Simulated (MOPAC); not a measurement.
**C₄F₈: frequency calculation (part 1 of 3)**

- system: C₄F₈ (octafluorocyclobutane)
- method: MNDOD, closed shell (MOPAC 23.2.5)

The geometry was optimised with MNDOD.

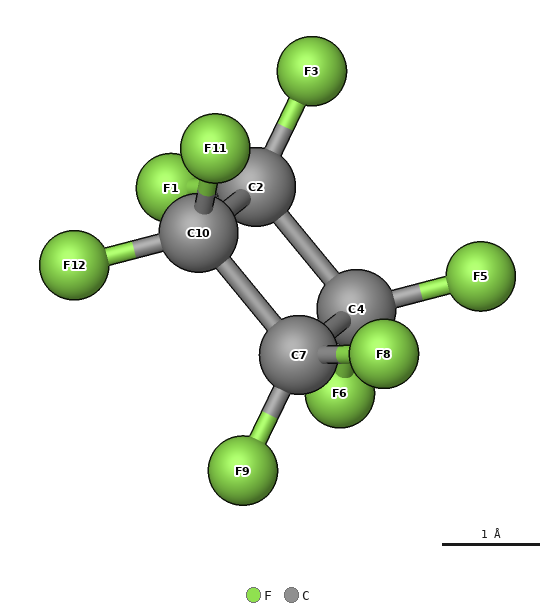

**Figure 1.** The structure (ball-and-stick view, seen at a tilt; atoms are numbered from 1 in the order of the input). Bond lengths as drawn: C–C 1.64 Å and C–F 1.34 Å.

**Input file (calc.mop)**
```
MNDOD THERMO(200,600,200) FORCE AUX(PRECISION=9) THREADS=1

FC1(F)C(F)(F)C(F)(F)C1(F)F
F      1.801766 1     1.134106 1     0.680573 1
C      0.965474 1     0.614191 1    -0.223314 1
F      1.444708 1     0.924272 1    -1.432093 1
C     -0.618720 1     0.989320 1     0.007064 1
F     -1.219506 1     1.554108 1    -1.045064 1
F     -0.862586 1     1.765910 1     1.067411 1
C     -0.964191 1    -0.603364 1     0.224762 1
F     -1.801225 1    -1.123691 1    -0.678251 1
F     -1.442608 1    -0.913021 1     1.433939 1
C      0.619761 1    -0.978636 1    -0.006859 1
F      0.862350 1    -1.753924 1    -1.068451 1
F      1.221178 1    -1.545228 1     1.043944 1
```

Hardware: 1 thread of Arm Neoverse V1, 24 GiB of memory available, shared host.

Command:
```bash
mopac calc.mop
```

**Output**
```
MOPAC v23.2.5
MNDOD CALCULATION RESULTS

 *  MNDOD      - The MNDOD Hamiltonian to be used
 *  FORCE      - FORCE CALCULATION SPECIFIED
 *  THREADS=1  - MULTI-THREADING NOT USED
 *  AUX        - OUTPUT AUXILIARY INFORMATION
 *  THERMO     - THERMODYNAMIC QUANTITIES TO BE CALCULATED
MNDOD THERMO(200,600,200) FORCE AUX(PRECISION=9) THREADS=1

 FC1(F)C(F)(F)C(F)(F)C1(F)F
   ATOM   CHEMICAL          X               Y               Z
  NUMBER   SYMBOL      (ANGSTROMS)     (ANGSTROMS)     (ANGSTROMS)

     1       F          1.80176600  *   1.13410600  *   0.68057300  *
     2       C          0.96547400  *   0.61419100  *  -0.22331400  *
     3       F          1.44470800  *   0.92427200  *  -1.43209300  *
     4       C         -0.61872000  *   0.98932000  *   0.00706400  *
     5       F         -1.21950600  *   1.55410800  *  -1.04506400  *
     6       F         -0.86258600  *   1.76591000  *   1.06741100  *
     7       C         -0.96419100  *  -0.60336400  *   0.22476200  *
     8       F         -1.80122500  *  -1.12369100  *  -0.67825100  *
     9       F         -1.44260800  *  -0.91302100  *   1.43393900  *
    10       C          0.61976100  *  -0.97863600  *  -0.00685900  *
    11       F          0.86235000  *  -1.75392400  *  -1.06845100  *
    12       F          1.22117800  *  -1.54522800  *   1.04394400  *

          CARTESIAN COORDINATES

    NO.       ATOM           X           Y           Z

     1         F          1.8018      1.1341      0.6806
     2         C          0.9655      0.6142     -0.2233
     3         F          1.4447      0.9243     -1.4321
     4         C         -0.6187      0.9893      0.0071
     5         F         -1.2195      1.5541     -1.0451
     6         F         -0.8626      1.7659      1.0674
     7         C         -0.9642     -0.6034      0.2248
     8         F         -1.8012     -1.1237     -0.6783
     9         F         -1.4426     -0.9130      1.4339
    10         C          0.6198     -0.9786     -0.0069
    11         F          0.8624     -1.7539     -1.0685
    12         F          1.2212     -1.5452      1.0439

           Empirical Formula: C4 F8  =    12 atoms

      MOLECULAR POINT GROUP   :   D4h

      RHF CALCULATION, NO. OF DOUBLY OCCUPIED LEVELS = 36

          HEAT OF FORMATION =    -363.719941 KCALS/MOLE

          CARTESIAN COORDINATE DERIVATIVES

   NUMBER  ATOM         X            Y            Z

     1       F      0.095018    -0.006085     0.000014
     2       C     -0.136826    -0.007447    -0.007535
     3       F      0.038781     0.005721     0.006225
     4       C      0.010812     0.025795    -0.013501
     5       F      0.005894    -0.013147     0.041330
     6       F     -0.000725    -0.015314    -0.022826
     7       C      0.035845    -0.008715    -0.000640
     8       F     -0.093768     0.004476    -0.004991
     9       F      0.036236     0.013851     0.001018
    10       C      0.014641     0.031744    -0.007669
    11       F     -0.012003    -0.021892    -0.033723
    12       F      0.006094    -0.008987     0.042299

 DIPOLE           X         Y         Z       TOTAL
 POINT-CHG.    -0.002    -0.000    -0.000     0.002
 HYBRID        -0.000    -0.000    -0.000     0.000
 SUM           -0.002    -0.000    -0.000     0.002

          GRADIENT NORM =   0.22308

          MOLECULAR WEIGHT =  200.03

          ROTATIONAL CONSTANTS IN CM(-1)

          A =    0.03377820   B =    0.03377727   C =    0.02609709

           PRINCIPAL MOMENTS OF INERTIA IN UNITS OF 10**(-40)*GRAM-CM**2

          A =      828.7593   B =      828.7821   C =     1072.6863

          ORIENTATION OF MOLECULE IN FORCE CALCULATION

    NO.       ATOM         X         Y         Z

     1          F      -2.0260    0.9363   -0.0000
     2          C      -0.6893    0.9363   -0.0000
     3          F      -0.2924    2.2128   -0.0000
     4          C       0.0001    0.0001   -1.1626
     5          F       0.8678    0.6382   -1.9544
     6          F      -0.8664   -0.6375   -1.9561
     7          C       0.6885   -0.9367    0.0000
     8          F       2.0253   -0.9380   -0.0000
     9          F       0.2906   -2.2129    0.0001
    10          C       0.0001    0.0002    1.1626
    11          F       0.8678    0.6384    1.9543
    12          F      -0.8663   -0.6373    1.9562

    FIRST DERIVATIVES WILL BE USED IN THE CALCULATION OF SECOND DERIVATIVES

          ESTIMATED TIME TO COMPLETE CALCULATION =        0.56 SECONDS

    FOR POINT-GROUP D4h  THERE ARE  16 UNIQUE SYMMETRY FUNCTIONS.

 STEP:   1 TIME =     0.02 SECS, INTEGRAL =      0.02 TIME LEFT: 172799.98
 STEP:   2 TIME =     0.01 SECS, INTEGRAL =      0.02 TIME LEFT: 172799.97
 STEP:   3 TIME =     0.01 SECS, INTEGRAL =      0.03 TIME LEFT: 172799.96
 STEP:   4 TIME =     0.01 SECS, INTEGRAL =      0.04 TIME LEFT: 172799.95
 STEP:   5 TIME =     0.01 SECS, INTEGRAL =      0.05 TIME LEFT: 172799.95
 STEP:   6 TIME =     0.01 SECS, INTEGRAL =      0.05 TIME LEFT: 172799.94
 STEP:   7                       INTEGRAL =      0.05 TIME LEFT: 172799.94
 STEP:   8                       INTEGRAL =      0.05 TIME LEFT: 172799.94
 STEP:   9                       INTEGRAL =      0.05 TIME LEFT: 172799.94
 STEP:  10                       INTEGRAL =      0.05 TIME LEFT: 172799.94
 STEP:  11                       INTEGRAL =      0.05 TIME LEFT: 172799.94
 STEP:  12                       INTEGRAL =      0.05 TIME LEFT: 172799.94
 STEP:  13                       INTEGRAL =      0.05 TIME LEFT: 172799.94
 STEP:  14                       INTEGRAL =      0.05 TIME LEFT: 172799.94
 STEP:  15                       INTEGRAL =      0.05 TIME LEFT: 172799.94
 STEP:  16                       INTEGRAL =      0.05 TIME LEFT: 172799.94
 STEP:  17                       INTEGRAL =      0.05 TIME LEFT: 172799.94
 STEP:  18                       INTEGRAL =      0.05 TIME LEFT: 172799.94
 STEP:  19                       INTEGRAL =      0.05 TIME LEFT: 172799.94
 STEP:  20                       INTEGRAL =      0.05 TIME LEFT: 172799.94
 STEP:  21                       INTEGRAL =      0.05 TIME LEFT: 172799.94
 STEP:  22                       INTEGRAL =      0.05 TIME LEFT: 172799.94
 STEP:  23                       INTEGRAL =      0.05 TIME LEFT: 172799.94
 STEP:  24                       INTEGRAL =      0.05 TIME LEFT: 172799.94
 STEP:  25                       INTEGRAL =      0.05 TIME LEFT: 172799.94
 STEP:  26                       INTEGRAL =      0.05 TIME LEFT: 172799.94
 STEP:  27                       INTEGRAL =      0.05 TIME LEFT: 172799.94
 STEP:  28                       INTEGRAL =      0.05 TIME LEFT: 172799.94
 STEP:  29                       INTEGRAL =      0.05 TIME LEFT: 172799.94
 STEP:  30                       INTEGRAL =      0.05 TIME LEFT: 172799.94
 STEP:  31                       INTEGRAL =      0.05 TIME LEFT: 172799.94
 STEP:  32                       INTEGRAL =      0.05 TIME LEFT: 172799.94
 STEP:  33                       INTEGRAL =      0.05 TIME LEFT: 172799.94
 STEP:  34                       INTEGRAL =      0.05 TIME LEFT: 172799.94
 STEP:  35                       INTEGRAL =      0.05 TIME LEFT: 172799.94
 STEP:  36                       INTEGRAL =      0.05 TIME LEFT: 172799.94

(To convert to Hartree/Bohr^2, multiply by (10^(-21) x N x a0^2)/(4.184 x 627.51) =  0.0642)

           FORCE MATRIX IN MILLIDYNES/ANGSTROM

                  F  1       C  2       F  3       C  4       F  5       F  6
 ------------------------------------------------------------------------------
     F    1  11.921467
     C    2   9.553145  19.809401
     F    3   2.033412   9.546718  11.921467
     C    4   0.821542   2.043417   0.821417  19.809401
     F    5   0.087398   0.821376   0.093135   9.546718  11.921467
     F    6   0.093108   0.820901   0.087367   9.553145   2.033412  11.921467
     C    7   0.093153   1.364910   0.093153   2.043417   0.821417   0.821542
     F    8   0.022725   0.093319   0.039364   0.821376   0.093135   0.087398
     F    9   0.039364   0.093336   0.022725   0.820901   0.087367   0.093108
     C   10   0.821417   2.043427   0.821542   1.364910   0.093153   0.093153
     F   11   0.087367   0.821400   0.093108   0.093319   0.039364   0.022725
     F   12   0.093135   0.820824   0.087398   0.093336   0.022725   0.039364

                  C  7       F  8       F  9       C 10       F 11       F 12
 ------------------------------------------------------------------------------
     C    7  19.809401
     F    8   9.546718  11.921467
     F    9   9.553145   2.033412  11.921467
     C   10   2.043417   0.821417   0.821542  19.809401
     F   11   0.821376   0.093135   0.087398   9.546718  11.921467
     F   12   0.820901   0.087367   0.093108   9.553145   2.033412  11.921467

          HEAT OF FORMATION =    -363.719941 KCALS/MOLE

          ZERO POINT ENERGY      34.524 KCAL/MOL

           NORMAL COORDINATE ANALYSIS (Total motion = 1 Angstrom)

   Root No.       1         2         3         4         5         6         7         8

                 1 B2u     1 Eg      1 Eg      1 A2u     1 B1u     1 A1u     1 B2g     1 B1g

                  48.3     230.5     230.5     240.9     244.3     248.2     322.0     327.5

           1    0.0263    0.0000   -0.0132    0.0422   -0.0000    0.0000    0.0000   -0.0375
           2    0.1059    0.0000    0.0892   -0.0873   -0.0000    0.0000    0.0000    0.0888
           3   -0.0000    0.1485    0.0000    0.0000   -0.1250    0.1250    0.1189   -0.0000
           4    0.0256    0.0000   -0.0182    0.0452   -0.0000   -0.0000    0.0000   -0.0339
           5    0.0189    0.0000   -0.0134    0.0332   -0.0000   -0.0000    0.0000    0.0460
           6   -0.0000    0.0000    0.0000   -0.0000   -0.0000   -0.0000    0.0122   -0.0000
           7    0.1089   -0.0000    0.0812   -0.0708    0.0000   -0.0000    0.0000   -0.0736
           8   -0.0064   -0.0000   -0.0392    0.0663    0.0000   -0.0000    0.0000    0.0623
           9   -0.0000   -0.1485   -0.0000   -0.0000    0.1249   -0.1250    0.1189   -0.0000
          10   -0.0256   -0.0182   -0.0000    0.0452    0.0000    0.0000    0.0072    0.0000
          11   -0.0189   -0.0134   -0.0000    0.0332   -0.0000   -0.0000   -0.0098    0.0000
          12    0.0000    0.0000    0.0000   -0.0000    0.0000   -0.0000    0.0000    0.0572
          13   -0.0676    0.0340   -0.0880   -0.0143    0.0741    0.0741    0.0705    0.0180
          14   -0.0497    0.0250    0.1197   -0.0105   -0.1007   -0.1007   -0.0958    0.0133
          15   -0.0697    0.0797    0.0000   -0.0953    0.0000    0.0000    0.0000    0.0938
          16   -0.0676    0.0340    0.0880   -0.0143   -0.0740   -0.0741    0.0705   -0.0180
          17   -0.0497    0.0250   -0.1197   -0.0105    0.1007    0.1007   -0.0958   -0.0133
          18    0.0697   -0.0797   -0.0000    0.0953   -0.0000   -0.0000    0.0000    0.0938
          19    0.0256   -0.0000    0.0182    0.0452    0.0000    0.0000   -0.0000    0.0339
          20    0.0189   -0.0000    0.0134    0.0332    0.0000    0.0000   -0.0000   -0.0460
          21   -0.0000   -0.0000   -0.0000   -0.0000    0.0000    0.0000   -0.0122    0.0000
          22    0.0263   -0.0000    0.0132    0.0422   -0.0000    0.0000   -0.0000    0.0375
          23    0.1059   -0.0000   -0.0892   -0.0873   -0.0000    0.0000   -0.0000   -0.0888
          24   -0.0000   -0.1485   -0.0000    0.0000   -0.1249    0.1250   -0.1189    0.0000
          25    0.1089    0.0000   -0.0812   -0.0708    0.0000   -0.0000   -0.0000    0.0736
          26   -0.0064    0.0000    0.0392    0.0663    0.0000   -0.0000   -0.0000   -0.0623
          27   -0.0000    0.1485    0.0000   -0.0000    0.1250   -0.1250   -0.1189    0.0000
          28   -0.0256    0.0182    0.0000    0.0452   -0.0000   -0.0000   -0.0072   -0.0000
          29   -0.0189    0.0134    0.0000    0.0332    0.0000    0.0000    0.0098   -0.0000
          30    0.0000   -0.0000   -0.0000   -0.0000    0.0000   -0.0000   -0.0000   -0.0572
          31   -0.0676   -0.0340   -0.0880   -0.0143   -0.0741   -0.0741   -0.0705    0.0180
          32   -0.0497   -0.0250    0.1197   -0.0105    0.1007    0.1007    0.0958    0.0133
          33    0.0697    0.0797   -0.0000    0.0953   -0.0000   -0.0000   -0.0000   -0.0938
          34   -0.0676   -0.0340    0.0880   -0.0143    0.0740    0.0741   -0.0705   -0.0180
          35   -0.0497   -0.0250   -0.1197   -0.0105   -0.1007   -0.1007    0.0958   -0.0133
          36   -0.0697   -0.0797    0.0000   -0.0953    0.0000    0.0000   -0.0000   -0.0938

   Root No.       9        10        11        12        13        14        15        16

                 1 Eu      1 Eu      1 A1g     2 Eg      2 Eg      2 B2u     2 Eu      2 Eu

                 338.0     338.0     429.9     465.5     465.5     620.2     630.9     630.9

           1    0.0393   -0.0004    0.0237    0.1190   -0.0073    0.0821   -0.0049   -0.0724
           2   -0.0872    0.0010   -0.1067   -0.0531    0.0033   -0.0277   -0.0065   -0.0976
           3    0.0013    0.1171    0.0000    0.0030    0.0488    0.0000    0.0273   -0.0018
           4    0.0384   -0.0004    0.0186    0.1065   -0.0066    0.0617   -0.0043   -0.0635
           5   -0.0521    0.0006   -0.0253    0.0784   -0.0048    0.0454    0.0058    0.0862
           6   -0.0001   -0.0096    0.0000   -0.0000    0.0000   -0.0000   -0.0923    0.0062
           7    0.0717   -0.0008    0.0948   -0.0153    0.0009   -0.0020    0.0077    0.1147
           8   -0.0635    0.0007   -0.0543    0.1294   -0.0080    0.0867    0.0027    0.0401
           9    0.0013    0.1171    0.0000   -0.0030   -0.0488   -0.0000    0.0274   -0.0018
          10    0.0057   -0.0000    0.0000    0.0066    0.1065   -0.0617   -0.0037   -0.0547
          11   -0.0077    0.0001    0.0000    0.0048    0.0784   -0.0454    0.0050    0.0744
          12   -0.0007   -0.0647    0.0315   -0.0000   -0.0000    0.0000   -0.1071    0.0072
          13   -0.0696   -0.0153    0.0356   -0.0257    0.0536   -0.0401    0.0947    0.0099
          14    0.0942   -0.0129    0.0262    0.0417    0.0357   -0.0295    0.0674   -0.0266
          15   -0.0011   -0.0936    0.0999   -0.0070   -0.1133    0.0710    0.0357   -0.0024
          16   -0.0692    0.0170   -0.0356    0.0321    0.0501   -0.0401   -0.0925    0.0225
          17    0.0945    0.0108   -0.0262   -0.0370    0.0406   -0.0295   -0.0703   -0.0174
          18   -0.0011   -0.0936    0.1000    0.0070    0.1133   -0.0710    0.0357   -0.0024
          19    0.0383   -0.0004   -0.0186   -0.1065    0.0066    0.0617   -0.0043   -0.0634
          20   -0.0522    0.0006    0.0253   -0.0784    0.0048    0.0454    0.0058    0.0863
          21   -0.0001   -0.0096   -0.0000    0.0000   -0.0000   -0.0000   -0.0923    0.0062
          22    0.0393   -0.0004   -0.0237   -0.1190    0.0073    0.0821   -0.0049   -0.0724
          23   -0.0873    0.0010    0.1067    0.0531   -0.0033   -0.0277   -0.0065   -0.0976
          24    0.0013    0.1171   -0.0000   -0.0030   -0.0488   -0.0000    0.0274   -0.0018
          25    0.0716   -0.0008   -0.0948    0.0153   -0.0009   -0.0020    0.0077    0.1147
          26   -0.0635    0.0007    0.0543   -0.1294    0.0080    0.0867    0.0027    0.0401
          27    0.0013    0.1171   -0.0000    0.0030    0.0488   -0.0000    0.0273   -0.0018
          28    0.0057   -0.0001   -0.0000   -0.0066   -0.1065   -0.0617   -0.0037   -0.0547
          29   -0.0077    0.0001   -0.0000   -0.0048   -0.0784   -0.0454    0.0050    0.0744
          30   -0.0007   -0.0647   -0.0315    0.0000    0.0000    0.0000   -0.1071    0.0072
          31   -0.0692    0.0169    0.0356   -0.0321   -0.0501   -0.0401   -0.0925    0.0225
          32    0.0944    0.0108    0.0262    0.0370   -0.0406   -0.0295   -0.0703   -0.0174
          33   -0.0011   -0.0936   -0.1000   -0.0070   -0.1133   -0.0710    0.0357   -0.0024
          34   -0.0696   -0.0154   -0.0356    0.0257   -0.0536   -0.0401    0.0946    0.0099
          35    0.0942   -0.0130   -0.0262   -0.0417   -0.0357   -0.0295    0.0673   -0.0266
          36   -0.0011   -0.0936   -0.0999    0.0070    0.1133    0.0710    0.0357   -0.0024

   Root No.      17        18        19        20        21        22        23        24

                 2 B1g     2 A1g     1 A2g     2 B2g     3 Eu      3 Eu      4 Eu      4 Eu

                 721.1     841.2     862.6     927.7    1020.3    1020.3    1534.5    1534.5
```

The MOPAC run behind this (12 atoms in its input) took 0.1 s of wall time on one thread of Arm Neoverse V1. The machine was shared with other jobs, which can slow a run.
